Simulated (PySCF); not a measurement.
## Run report: Kr²⁺, atomic calculation

System: Kr²⁺, configuration 1s2 2s2 2p6 3s2 3p6 3d10 4s2 4p3 4d1, multiplicity 5.
Method: unrestricted MN15, aug-cc-pwCVTZ-PP with ECP10, scalar-relativistic core potential (PySCF).

**Input**
```python
from pyscf import gto, scf, dft, mp, cc
import basis_set_exchange as bse
txt = bse.get_basis("aug-cc-pwCVTZ-PP", elements=["Kr"], fmt="nwchem", header=False)
cut = txt.index("\nECP")
mol = gto.M(atom="Kr 0 0 0", charge=2, spin=4, symmetry="D2h",
            basis=gto.basis.parse(txt[:cut]),
            ecp={"Kr": gto.basis.parse_ecp(txt[cut:])})
mf = dft.UKS(mol, xc="MN15")
mf.irrep_nelec = {'Ag': (4, 4), 'B1g': (2, 1), 'B2g': (1, 1), 'B3g': (1, 1), 'B1u': (2, 1), 'B2u': (2, 1), 'B3u': (2, 1)}
mf.kernel()
```

The script is an equivalent of what the driver set up; the driver started from orbitals of its own, so the log can be shorter than this script's would be, and it computed the properties (radii, ⟨L²⟩, response) afterwards. It held the occupations shell by shell, which the script's counts by irreducible representation don't always enforce.

Hardware: 1 CPU thread, shared host.

Launched within a batch (the task file carries these settings):
```bash
OMP_NUM_THREADS=1 python <driver script> TASK.json OUT
```

**Output (extracts)**
```
damping factor = 0
level_shift factor = 0
DIIS = <class 'pyscf.scf.diis.CDIIS'>
diis_start_cycle = 1
diis_space = 10
diis_damp = 0
SCF conv_tol = 1e-09
SCF conv_tol_grad = None
number electrons alpha = 14  beta = 10
XC functionals = MN15
    H. S. Yu, X. He, S. L. Li, and D. G. Truhlar.,  Chem. Sci. 7, 5032-5051 (2016)
    H. S. Yu, X. He, S. L. Li, and D. G. Truhlar.,  Chem. Sci. 7, 5032-5051 (2016)
cycle= 1 E= -462.256615173356  delta_E= -0.261  |g|= 0.333  |ddm|= 1.42
cycle= 2 E= -462.258614130011  delta_E= -0.002  |g|= 0.166  |ddm|= 0.253
cycle= 3 E= -462.259769588871  delta_E= -0.00116  |g|= 0.0464  |ddm|= 0.0708
cycle= 4 E= -462.25990108617  delta_E= -0.000131  |g|= 0.000842  |ddm|= 0.0181
cycle= 5 E= -462.259901209549  delta_E= -1.23e-07  |g|= 9.43e-05  |ddm|= 0.00114
cycle= 6 E= -462.259901211133  delta_E= -1.58e-09  |g|= 4.86e-06  |ddm|= 0.000102
cycle= 7 E= -462.259901211152  delta_E= -1.93e-11  |g|= 3.76e-07  |ddm|= 1.44e-05
converged SCF energy = -462.259901211152  <S^2> = 6.0003964  2S+1 = 5.0001585
```

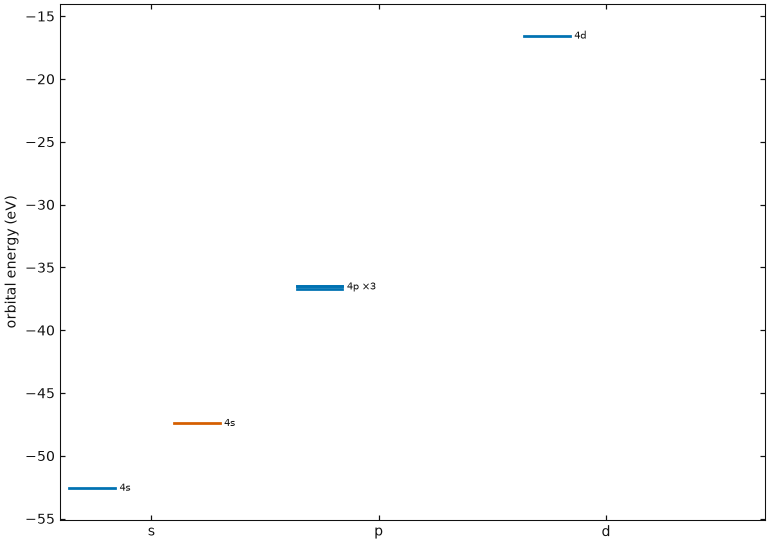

*Orbital energies of the mean field, from the top down to −52.6 eV, by angular momentum, α spin at the left of each column and β at the right; ×n counts the orbitals under one label. Empty levels that the record names by l alone aren't drawn.*

The highest filled orbital is 4d α at −16.6 eV, the lowest empty one p β at −28.0 eV.

**Results in brief**

- outcome: converged
- total energy (valence electrons, under a core potential): −462.259901 hartree
- ⟨S²⟩: 6.000
- ⟨L²⟩: 6.00
- SCF iterations: 7
- CPU time: 3.4 s (integrals apart)

**Notes**

This is not the ground configuration of the species.
